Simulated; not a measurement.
SiH3OF: several calculations on one system

Part 1: Relaxation

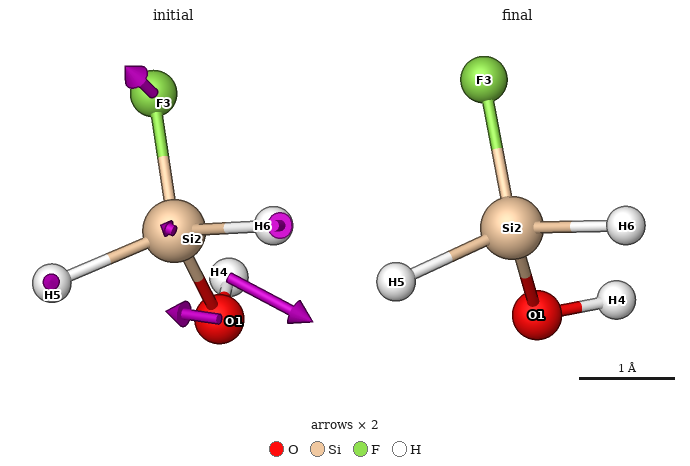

The structure of SiH3OF (coarse preliminary run) before (left) and after (right) a relaxation, at one scale. The purple arrows give the displacements, 2 times their true length.

The picture is a ball-and-stick view, seen from a free direction.

All numbers below come from an electronic-structure code, RKS PBE-D4/def2-SVP. Set-up: force threshold 0.03 eV/Å; at most 250 steps.

Q: Summarise the run.

A: The largest move after the best rigid fit is that of H4, 0.53 Å. Largest moves by element: H 0.53 Å, O 0.34 Å, F 0.30 Å, Si 0.09 Å. Near-neighbour distances that change, for instance: O1–Si2 1.606 → 1.665 Å, O1–H4 0.915 → 0.973 Å, Si2–F3 1.597 → 1.637 Å. Among the angles between lasting bonds that change: O1–Si2–F3 104.9° → 110.8°, F3–Si2–H6 110.4° → 105.9°, F3–Si2–H5 110.9° → 108.6°. Among other motions, groups turn about O1–Si2 by about 70°. The optimiser took 9 steps. The run took of the order of 18 core-seconds on a shared host.

Part 2: Relaxation

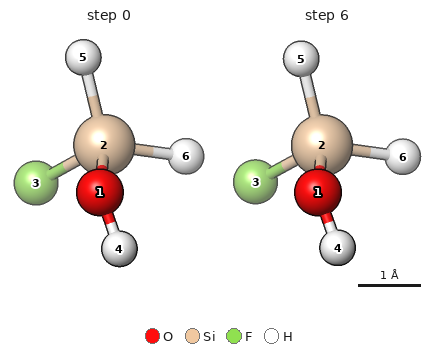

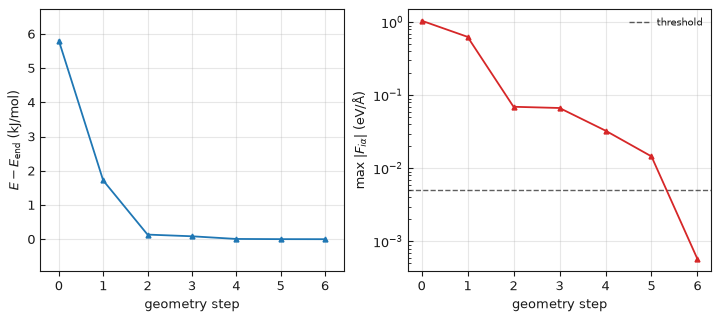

First and last geometry of a relaxation of SiH$_{3}$OF, with the history of the run. A ball-and-stick model, seen from a free direction.

Level of theory: RKS PBE0-D4/def2-TZVP. Set-up: force threshold 0.005 eV/Å; at most 200 steps.

What do the curves and the structures tell?

It converged. Over 6 geometry steps the energy falls by 5.80 kJ/mol. Largest force component: 1.1 eV/Å at the start, 0.00057 eV/Å at the end. The atom that moves furthest after the best rigid fit is F3 (0.037 Å). Largest moves by element: F 0.037 Å, O 0.037 Å, H 0.024 Å, Si 0.007 Å. Near-neighbour distances that change, for instance: Si2–F3 1.637 → 1.596 Å, O1–Si2 1.665 → 1.630 Å, Si2–H6 1.501 → 1.482 Å, Si2–H5 1.492 → 1.474 Å. Among the angles between lasting bonds that change: Si2–O1–H4 116.4° → 119.1°.

| step | E − E(0), kJ/mol | largest force component, eV/Å |
| --- | --- | --- |
| 0 | 0.00 | 1.0520 |
| 1 | -4.09 | 0.6319 |
| 2 | -5.67 | 0.0698 |
| 3 | -5.72 | 0.0671 |
| 4 | -5.80 | 0.0329 |
| 5 | -5.80 | 0.0146 |
| 6 | -5.80 | 0.0006 |

Part 3: Scan

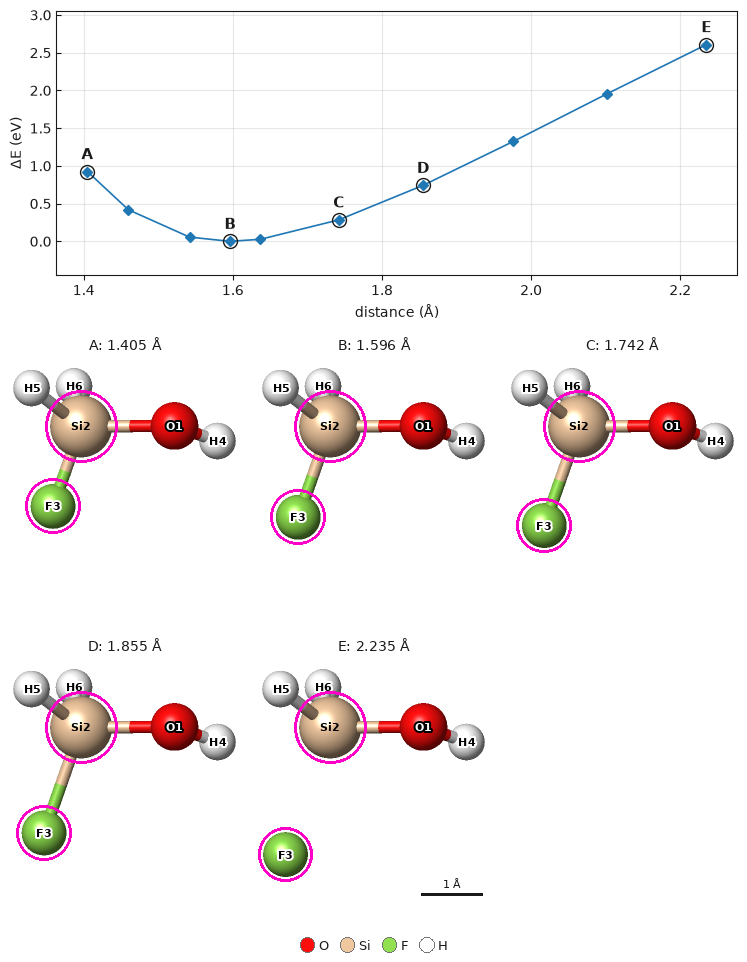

SiH₃OF: the Si2–F3 distance is varied, with the rest of the molecule carried along rigidly. The lettered frames are marked on the plot. The picture is a ball-and-stick view, seen from a free direction. The ringed atoms are those of the scanned coordinate.

Computed with an electronic-structure code: CCSD(T), basis def2-TZVPP, on geometries moved rigidly from the minimum at PBE0-D4/def2-TZVP. Coupled cluster with a frozen core. Energies are counted from the PBE0-D4/def2-TZVP minimum geometry at the same level.

**Describe the profile.**

The lowest computed point lies at the distance 1.596 Å (0.000 eV). The end points stand at 0.925 eV (1.405 Å) and 2.607 eV (2.235 Å). The curvature at the lowest point is about 36 eV/Å² (5.8 mdyn/Å). The well is steeper on the short side, as for any bond.

Part 4: Scan

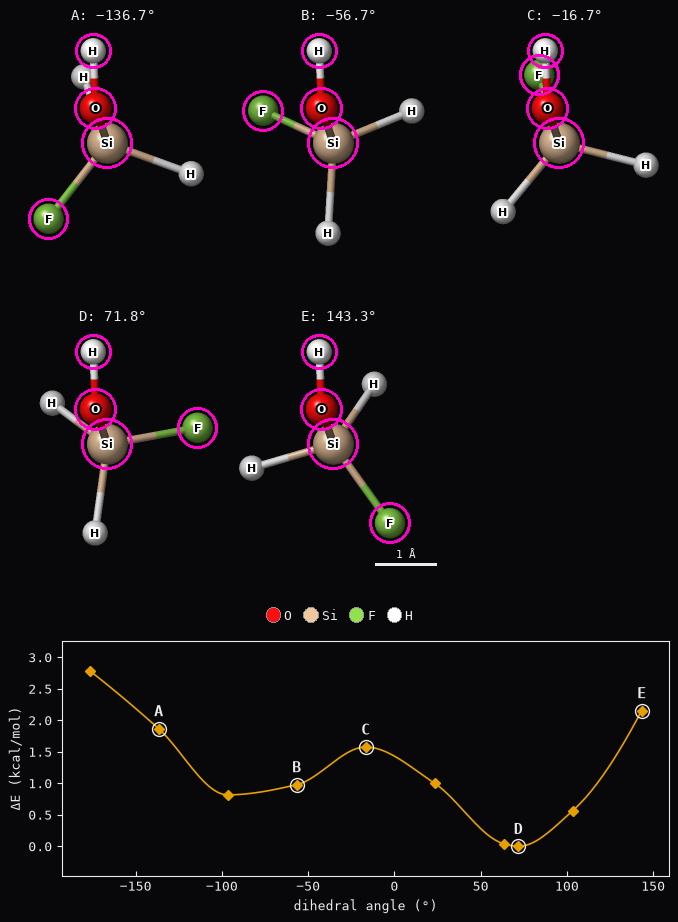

Energy scan for SiH3OF, in which one H–O–Si–F dihedral angle is varied, with the rest of the molecule carried along rigidly. The lettered frames are marked on the plot. A ball-and-stick model, seen almost along the central bond, with a slight tilt. The ringed atoms are those of the scanned coordinate.

Computed with an electronic-structure code: wB97M-V, basis def2-TZVPP, on geometries moved rigidly from the minimum at PBE0-D4/def2-TZVP. Energies are counted from the PBE0-D4/def2-TZVP minimum geometry at the same level.

**What does the scan show?**

Of the computed points the lowest is at the dihedral 71.8°, 0.00 kcal/mol. Further local minima among the points: −96.7° (0.82 kcal/mol). A local maximum lies at −16.7° (1.58 kcal/mol). The highest point, at −176.7°, lies 2.79 kcal/mol above the lowest and gives an upper estimate of the barrier to rotation, since the rotor is rigid.
